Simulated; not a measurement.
## Run report: WH3ClOF2, molecular dynamics (part 1 of 3)

The run: molecular dynamics of WH3ClOF2. Method and program: RKS PBE/def2-SVP.

It belongs to a series of runs on one base structure; here: dynamics from the start. Figures and captions count atoms from 1; the log counts them from 0 in places.

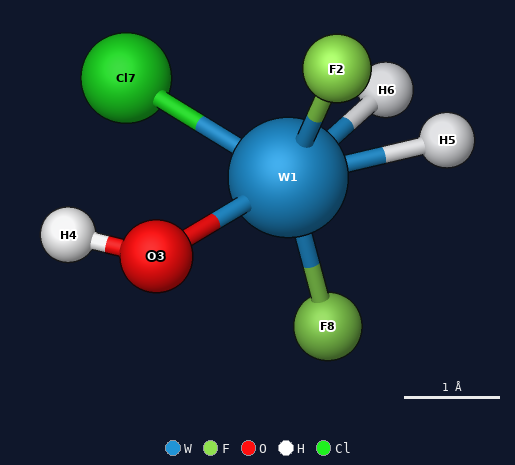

*The structure as given in the input (ball-and-stick view, seen at a tilt; atoms are numbered from 1 in the order of the input). Sticks mark near contacts.*

Bond lengths as drawn: Cl–W 2.32 Å, F–W 1.86 Å, H–O 0.99 Å, H–W 1.80 Å and O–W 1.92 Å.

Input file:
```yaml
crystal:
  periodic: [false, false, false]
  atoms:
    - { symbol: W, position_ang: [0.26996, 0.035366, 0.003862] }
    - { symbol: F, position_ang: [0.278912, 0.569092, 1.783087] }
    - { symbol: O, position_ang: [2.142735, -0.399749, -0.009351] }
    - { symbol: H, position_ang: [2.374234, -1.357633, -0.029755] }
    - { symbol: H, position_ang: [-1.204024, 1.069197, 0.0167] }
    - { symbol: H, position_ang: [-1.529843, 0.08638, -0.001566] }
    - { symbol: Cl, position_ang: [-0.111309, -2.248615, -0.024416] }
    - { symbol: F, position_ang: [0.276435, 0.624063, -1.758261] }
basis:
  gaussian: { orbitals: def2-SVP }
hamiltonian:
  xc: pbe
md:
  timestep: 1.0
  n_steps: 53
  ensemble: nvt_langevin
  temperature: 300.0
  initial_velocities: maxwell_boltzmann
  seed: 11322
  friction: 0.001
```

Machine: 2 threads of Arm Neoverse V2, 24 GiB of memory available, shared host.

Launch command:
```bash
dft run input.yaml --threads 2 --pin off --max-ram 3072MiB --backend cpu --events-out ev --progress --plain --runs-dir out
```

The program's output:
```
Engine: dft, aarch64-unknown-linux-gnu
Functional definition: PBE
  parameter kappa = 0.804
  parameter beta = 0.06672455060314922
  exchange = pbe_x(kappa = kappa, mu = beta*pi^2/3)
  correlation = pbe_c(beta = beta)
1115 factors; their error is unknown
mean field evaluation 1: about -21852.1783 eV, gradient 6.9e1 eV
mean field evaluation 2: about -21679.0865 eV, gradient 2.5e2 eV
mean field evaluation 4: about -21858.5940 eV, gradient 3.4e1 eV
mean field evaluation 8: about -21860.7589 eV, gradient 3.0e-1 eV
mean field evaluation 16: about -21860.6876 eV, gradient 6.5e-3 eV
mean field -21860.68761946 eV, -803.3654523089 hartree, gradient 5.4e-5 eV, S^2 0.000000; 0 other end points of the search recorded, 0 dependent functions left out
the calculation of the forces begins
reference -21860.68768664 eV, -803.3654547778 hartree; 30, 30 occupied and 77, 77 virtual orbitals, 1115 factors
md step     0: t =     0.00 fs  T =   262.5 K  F+E_penalty+E_count = -21860.68761946 eV  E_kin = 0.271446 eV  (31 SCF iters)
these checks for a lower state are left out or cut short: starts, cluster_reference, orbital_swaps, neighbouring_geometries, increment
1115 factors; their error is unknown
mean field -21860.67777299 eV, -803.3650904579 hartree, gradient 2.0e-5 eV, S^2 0.000000; 0 other end points of the search recorded, 0 dependent functions left out
[... from here on the field's lines of each further geometry are left out, up to the last ...]
md step     1: t =     1.00 fs  T =   255.1 K  F+E_penalty+E_count = -21860.67777299 eV  E_kin = 0.263749 eV  (34 SCF iters)
md step     2: t =     2.00 fs  T =   230.7 K  F+E_penalty+E_count = -21860.65563002 eV  E_kin = 0.238574 eV  (33 SCF iters)
md step     3: t =     3.00 fs  T =   215.2 K  F+E_penalty+E_count = -21860.63259288 eV  E_kin = 0.222576 eV  (33 SCF iters)
md step     4: t =     4.00 fs  T =   193.2 K  F+E_penalty+E_count = -21860.61453584 eV  E_kin = 0.199807 eV  (33 SCF iters)
md step     5: t =     5.00 fs  T =   185.4 K  F+E_penalty+E_count = -21860.60187952 eV  E_kin = 0.191690 eV  (34 SCF iters)
md step     6: t =     6.00 fs  T =   170.0 K  F+E_penalty+E_count = -21860.59414953 eV  E_kin = 0.175765 eV  (33 SCF iters)
md step     7: t =     7.00 fs  T =   170.1 K  F+E_penalty+E_count = -21860.59309693 eV  E_kin = 0.175935 eV  (33 SCF iters)
md step     8: t =     8.00 fs  T =   177.3 K  F+E_penalty+E_count = -21860.59639505 eV  E_kin = 0.183330 eV  (33 SCF iters)
md step     9: t =     9.00 fs  T =   184.2 K  F+E_penalty+E_count = -21860.59676998 eV  E_kin = 0.190513 eV  (32 SCF iters)
md step    10: t =    10.00 fs  T =   168.2 K  F+E_penalty+E_count = -21860.58763345 eV  E_kin = 0.173928 eV  (34 SCF iters)
md step    11: t =    11.00 fs  T =   151.9 K  F+E_penalty+E_count = -21860.56991523 eV  E_kin = 0.157118 eV  (34 SCF iters)
md step    12: t =    12.00 fs  T =   133.9 K  F+E_penalty+E_count = -21860.55151305 eV  E_kin = 0.138482 eV  (33 SCF iters)
md step    13: t =    13.00 fs  T =   122.3 K  F+E_penalty+E_count = -21860.53741182 eV  E_kin = 0.126457 eV  (34 SCF iters)
md step    14: t =    14.00 fs  T =   113.2 K  F+E_penalty+E_count = -21860.52666808 eV  E_kin = 0.117009 eV  (33 SCF iters)
md step    15: t =    15.00 fs  T =   109.2 K  F+E_penalty+E_count = -21860.51813712 eV  E_kin = 0.112956 eV  (33 SCF iters)
md step    16: t =    16.00 fs  T =   108.4 K  F+E_penalty+E_count = -21860.51754681 eV  E_kin = 0.112046 eV  (34 SCF iters)
md step    17: t =    17.00 fs  T =   127.0 K  F+E_penalty+E_count = -21860.53216551 eV  E_kin = 0.131302 eV  (33 SCF iters)
md step    18: t =    18.00 fs  T =   150.2 K  F+E_penalty+E_count = -21860.55480401 eV  E_kin = 0.155364 eV  (32 SCF iters)
md step    19: t =    19.00 fs  T =   156.2 K  F+E_penalty+E_count = -21860.56596383 eV  E_kin = 0.161533 eV  (33 SCF iters)
md step    20: t =    20.00 fs  T =   147.9 K  F+E_penalty+E_count = -21860.55794519 eV  E_kin = 0.152969 eV  (34 SCF iters)
md step    21: t =    21.00 fs  T =   132.5 K  F+E_penalty+E_count = -21860.53944785 eV  E_kin = 0.136995 eV  (33 SCF iters)
md step    22: t =    22.00 fs  T =   115.9 K  F+E_penalty+E_count = -21860.52247821 eV  E_kin = 0.119861 eV  (33 SCF iters)
md step    23: t =    23.00 fs  T =   103.8 K  F+E_penalty+E_count = -21860.51181755 eV  E_kin = 0.107287 eV  (34 SCF iters)
md step    24: t =    24.00 fs  T =    93.9 K  F+E_penalty+E_count = -21860.50681031 eV  E_kin = 0.097123 eV  (33 SCF iters)
md step    25: t =    25.00 fs  T =    96.8 K  F+E_penalty+E_count = -21860.51082607 eV  E_kin = 0.100094 eV  (33 SCF iters)
md step    26: t =    26.00 fs  T =   110.2 K  F+E_penalty+E_count = -21860.52855603 eV  E_kin = 0.113916 eV  (33 SCF iters)
md step    27: t =    27.00 fs  T =   131.6 K  F+E_penalty+E_count = -21860.55278405 eV  E_kin = 0.136073 eV  (34 SCF iters)
md step    28: t =    28.00 fs  T =   140.7 K  F+E_penalty+E_count = -21860.56350629 eV  E_kin = 0.145494 eV  (34 SCF iters)
md step    29: t =    29.00 fs  T =   132.9 K  F+E_penalty+E_count = -21860.55210792 eV  E_kin = 0.137477 eV  (34 SCF iters)
md step    30: t =    30.00 fs  T =   117.7 K  F+E_penalty+E_count = -21860.53226440 eV  E_kin = 0.121693 eV  (35 SCF iters)
md step    31: t =    31.00 fs  T =   113.1 K  F+E_penalty+E_count = -21860.52229110 eV  E_kin = 0.116948 eV  (34 SCF iters)
md step    32: t =    32.00 fs  T =   120.0 K  F+E_penalty+E_count = -21860.52854588 eV  E_kin = 0.124134 eV  (34 SCF iters)
md step    33: t =    33.00 fs  T =   129.4 K  F+E_penalty+E_count = -21860.54032522 eV  E_kin = 0.133788 eV  (34 SCF iters)
md step    34: t =    34.00 fs  T =   144.2 K  F+E_penalty+E_count = -21860.54758828 eV  E_kin = 0.149104 eV  (34 SCF iters)
md step    35: t =    35.00 fs  T =   157.5 K  F+E_penalty+E_count = -21860.55921554 eV  E_kin = 0.162843 eV  (34 SCF iters)
md step    36: t =    36.00 fs  T =   178.0 K  F+E_penalty+E_count = -21860.58199894 eV  E_kin = 0.184090 eV  (33 SCF iters)
md step    37: t =    37.00 fs  T =   186.2 K  F+E_penalty+E_count = -21860.59384436 eV  E_kin = 0.192566 eV  (33 SCF iters)
md step    38: t =    38.00 fs  T =   172.3 K  F+E_penalty+E_count = -21860.57832043 eV  E_kin = 0.178157 eV  (33 SCF iters)
md step    39: t =    39.00 fs  T =   143.5 K  F+E_penalty+E_count = -21860.55243919 eV  E_kin = 0.148414 eV  (33 SCF iters)
md step    40: t =    40.00 fs  T =   136.4 K  F+E_penalty+E_count = -21860.54227570 eV  E_kin = 0.141051 eV  (33 SCF iters)
md step    41: t =    41.00 fs  T =   151.3 K  F+E_penalty+E_count = -21860.55414657 eV  E_kin = 0.156410 eV  (33 SCF iters)
md step    42: t =    42.00 fs  T =   169.0 K  F+E_penalty+E_count = -21860.57080565 eV  E_kin = 0.174757 eV  (34 SCF iters)
md step    43: t =    43.00 fs  T =   176.6 K  F+E_penalty+E_count = -21860.57430982 eV  E_kin = 0.182612 eV  (34 SCF iters)
md step    44: t =    44.00 fs  T =   173.8 K  F+E_penalty+E_count = -21860.57147439 eV  E_kin = 0.179689 eV  (33 SCF iters)
md step    45: t =    45.00 fs  T =   172.1 K  F+E_penalty+E_count = -21860.57341232 eV  E_kin = 0.178006 eV  (33 SCF iters)
md step    46: t =    46.00 fs  T =   168.8 K  F+E_penalty+E_count = -21860.56248641 eV  E_kin = 0.174516 eV  (34 SCF iters)
md step    47: t =    47.00 fs  T =   135.3 K  F+E_penalty+E_count = -21860.53055002 eV  E_kin = 0.139934 eV  (33 SCF iters)
md step    48: t =    48.00 fs  T =   104.5 K  F+E_penalty+E_count = -21860.49956718 eV  E_kin = 0.108061 eV  (35 SCF iters)
md step    49: t =    49.00 fs  T =    99.4 K  F+E_penalty+E_count = -21860.49392325 eV  E_kin = 0.102740 eV  (34 SCF iters)
md step    50: t =    50.00 fs  T =   119.4 K  F+E_penalty+E_count = -21860.51112347 eV  E_kin = 0.123471 eV  (34 SCF iters)
md step    51: t =    51.00 fs  T =   129.2 K  F+E_penalty+E_count = -21860.52603835 eV  E_kin = 0.133609 eV  (34 SCF iters)
md step    52: t =    52.00 fs  T =   131.1 K  F+E_penalty+E_count = -21860.52565591 eV  E_kin = 0.135557 eV  (34 SCF iters)
the calculation of the forces begins
reference -21860.52175761 eV, -803.3593569984 hartree; 30, 30 occupied and 77, 77 virtual orbitals, 1115 factors
1115 factors; their error is unknown
mean field evaluation 448: about -21860.5858 eV, gradient 2.7e-1 eV
mean field -21860.52168988 eV, -803.3593545093 hartree, gradient 1.5e-5 eV, S^2 0.000000; 1 other end points of the search recorded, 0 dependent functions left out
the calculation of the forces begins
reference -21860.52175761 eV, -803.3593569984 hartree; 30, 30 occupied and 77, 77 virtual orbitals, 1115 factors
md step    53: t =    53.00 fs  T =   134.4 K  F+E_penalty+E_count = -21860.52168988 eV  E_kin = 0.138949 eV  (33 SCF iters)
```

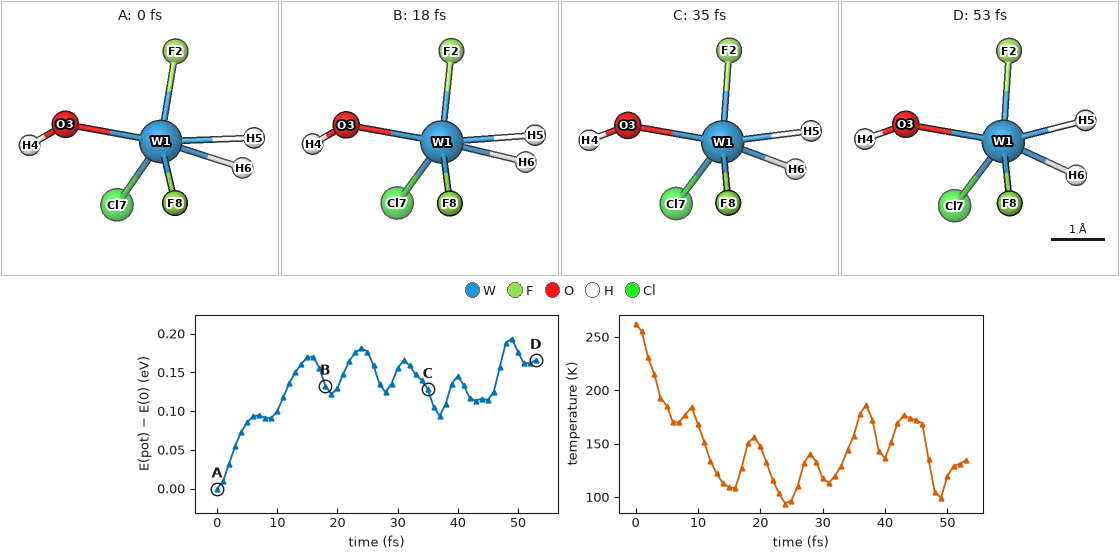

*Frames of the molecular dynamics (ball-and-stick, seen at a tilt) above the curves, on which the letters mark them.*

The trajectory kept here has 54 frames over 53 fs. The temperature starts at 262 K, ranges from 94 to 262 K and averages 143 K over the second half. The potential energy ends 0.166 eV above its first value. After an unweighted best fit of the last frame on the first, the root-mean-square displacement is 0.21 Å, and H5 has moved furthest (0.47 Å).

```
Total energy: -21860.52175761 eV, -803.3593569984 hartree
Atom 0 at     0.231816     0.066960     0.001515 Å, force     1.196591    -0.798479    -0.258720 eV/Å
Atom 1 at     0.313814     0.524268     1.786962 Å, force    -0.271548     0.159054     0.210425 eV/Å
Atom 2 at     2.099886    -0.494238     0.113905 Å, force    -0.992251     1.355343    -0.106408 eV/Å
Atom 3 at     2.460683    -1.377697     0.153639 Å, force     0.410247    -1.151429    -0.022098 eV/Å
Atom 4 at    -0.696542     1.536250    -0.041910 Å, force    -0.140737    -0.318809    -0.010354 eV/Å
Atom 5 at    -1.487655    -0.013390    -0.188760 Å, force     0.067546    -0.062675     0.121999 eV/Å
Atom 6 at    -0.178921    -2.278740    -0.037438 Å, force    -0.213759     0.734939     0.028724 eV/Å
Atom 7 at     0.489634     0.559804    -1.763823 Å, force    -0.056088     0.082056     0.036432 eV/Å
Dipole moment:     0.256125    -0.114905     0.034602 e Å
```

Trajectory as extended XYZ (Å, eV, eV/Å), 54 frames, from step=0 to step=53:
```
8
Properties=species:S:1:pos:R:3:forces:R:3 step=0 time_fs=0.0 energy=-21860.68762 temperature=262.5
W     0.2700    0.0354    0.0039    0.0052  -0.0080  -0.0056
F     0.2789    0.5691    1.7831   -0.0055   0.0020  -0.0003
O     2.1427   -0.3997   -0.0094    0.0003  -0.0055   0.0002
H     2.3742   -1.3576   -0.0298   -0.0003   0.0115   0.0029
H    -1.2040    1.0692    0.0167    0.0036   0.0019   0.0033
H    -1.5298    0.0864   -0.0016    0.0065   0.0005   0.0025
Cl   -0.1113   -2.2486   -0.0244   -0.0052  -0.0005  -0.0033
F     0.2764    0.6241   -1.7583   -0.0046  -0.0020   0.0003
8
Properties=species:S:1:pos:R:3:forces:R:3 step=1 time_fs=1.0 energy=-21860.67777 temperature=255.1
W     0.2686    0.0349    0.0039    0.1990   0.3332  -0.0788
F     0.2820    0.5671    1.7818   -0.0212   0.0235   0.0495
O     2.1441   -0.3999   -0.0081   -0.0424  -0.4545   0.0090
H     2.3689   -1.3696   -0.0229   -0.0793   0.4034   0.0045
H    -1.2365    1.0830    0.0251    0.2459  -0.2061  -0.0247
H    -1.5217    0.1019    0.0061   -0.2195  -0.0362   0.0008
Cl   -0.1111   -2.2445   -0.0242   -0.0287  -0.0670  -0.0048
F     0.2862    0.6217   -1.7602   -0.0537   0.0037   0.0445
8
Properties=species:S:1:pos:R:3:forces:R:3 step=2 time_fs=2.0 energy=-21860.65563 temperature=230.7
W     0.2672    0.0345    0.0040    0.3999   0.6190  -0.1518
F     0.2851    0.5649    1.7805   -0.0363   0.0463   0.0972
O     2.1457   -0.4003   -0.0068   -0.1266  -0.7157   0.0206
H     2.3627   -1.3777   -0.0170   -0.1068   0.6130   0.0023
H    -1.2659    1.0954    0.0331    0.4363  -0.3653  -0.0486
H    -1.5158    0.1167    0.0145   -0.4133  -0.0695  -0.0011
Cl   -0.1109   -2.2403   -0.0241   -0.0527  -0.1365  -0.0067
F     0.2958    0.6192   -1.7622   -0.1006   0.0085   0.0880
8
Properties=species:S:1:pos:R:3:forces:R:3 step=3 time_fs=3.0 energy=-21860.63259 temperature=215.2
W     0.2658    0.0342    0.0041    0.5863   0.8437  -0.2215
F     0.2883    0.5626    1.7794   -0.0509   0.0687   0.1399
O     2.1472   -0.4012   -0.0057   -0.2545  -0.7266   0.0334
H     2.3549   -1.3801   -0.0116   -0.0745   0.5813  -0.0016
H    -1.2906    1.1044    0.0409    0.5715  -0.4674  -0.0684
H    -1.5133    0.1304    0.0235   -0.5555  -0.1027  -0.0028
Cl   -0.1106   -2.2361   -0.0241   -0.0773  -0.2097  -0.0089
F     0.3053    0.6166   -1.7642   -0.1452   0.0127   0.1300
8
Properties=species:S:1:pos:R:3:forces:R:3 step=4 time_fs=4.0 energy=-21860.61454 temperature=193.2
W     0.2644    0.0339    0.0041    0.7381   1.0047  -0.2906
F     0.2916    0.5603    1.7784   -0.0650   0.0903   0.1809
O     2.1488   -0.4022   -0.0045   -0.4160  -0.4859   0.0468
H     2.3465   -1.3764   -0.0060    0.0072   0.3113  -0.0065
H    -1.3099    1.1095    0.0490    0.6550  -0.5136  -0.0883
H    -1.5151    0.1429    0.0318   -0.6296  -0.1373  -0.0021
Cl   -0.1103   -2.2319   -0.0240   -0.1023  -0.2861  -0.0110
F     0.3146    0.6140   -1.7662   -0.1875   0.0166   0.1709
8
Properties=species:S:1:pos:R:3:forces:R:3 step=5 time_fs=5.0 energy=-21860.60188 temperature=185.4
W     0.2630    0.0338    0.0040    0.8466   1.0947  -0.3471
F     0.2949    0.5579    1.7777   -0.0789   0.1094   0.2135
O     2.1502   -0.4032   -0.0032   -0.5878  -0.0712   0.0581
H     2.3387   -1.3691    0.0002    0.1109  -0.1135  -0.0095
H    -1.3229    1.1101    0.0572    0.6862  -0.5008  -0.1063
H    -1.5225    0.1547    0.0400   -0.6218  -0.1764  -0.0015
Cl   -0.1099   -2.2277   -0.0237   -0.1272  -0.3632  -0.0134
F     0.3236    0.6115   -1.7681   -0.2279   0.0211   0.2063
8
Properties=species:S:1:pos:R:3:forces:R:3 step=6 time_fs=6.0 energy=-21860.59415 temperature=170.0
W     0.2616    0.0336    0.0040    0.9156   1.1131  -0.3895
F     0.2979    0.5555    1.7775   -0.0925   0.1249   0.2365
O     2.1515   -0.4043   -0.0020   -0.7330   0.3268   0.0667
H     2.3319   -1.3630    0.0068    0.1931  -0.4998  -0.0096
H    -1.3292    1.1059    0.0655    0.6679  -0.4317  -0.1232
H    -1.5357    0.1651    0.0475   -0.5343  -0.2194  -0.0016
Cl   -0.1095   -2.2237   -0.0234   -0.1500  -0.4409  -0.0156
F     0.3325    0.6089   -1.7698   -0.2669   0.0269   0.2362
```

The PBE/def2-SVP dynamics run behind this (8 atoms in its input) needed 2.1 min on 2 threads of Arm Neoverse V2. The machine was shared, and the program was a development build.
